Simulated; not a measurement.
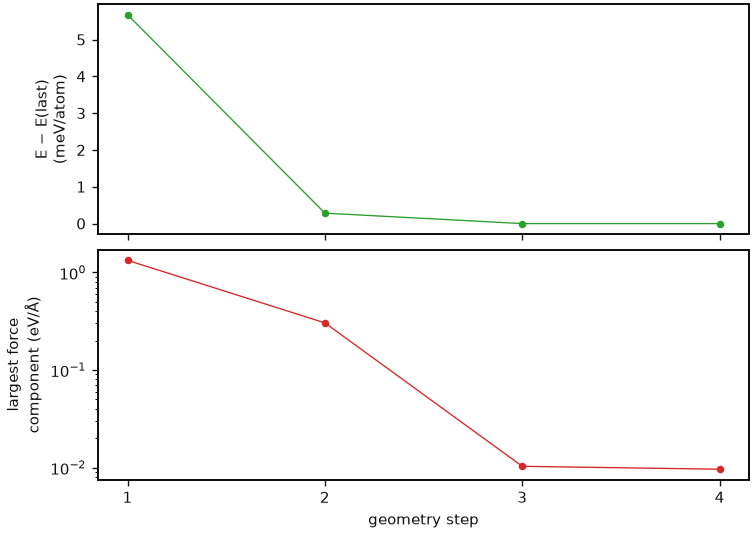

History of a geometry optimisation. Only the atoms move.

- system: O (2 atoms in the cell)
- method: DFT HSE06, scalar-relativistic, plane waves, PAW; cutoff 420 eV, 1×1×1 k-mesh, Gaussian smearing of 0.01 eV, collinear spins

### How did the optimisation end?

The optimisation met its thresholds at geometry 4, counting the start as the first. The energy fell by about 5.7 meV/atom from the first step to the last. The largest force component goes from about 1.3 eV/Å at the start to 0.01 eV/Å at the end.

The HSE06 relaxation behind this (2 atoms in its input) took 37 s of wall time on 4 threads (processor not recorded). The program was a development build.
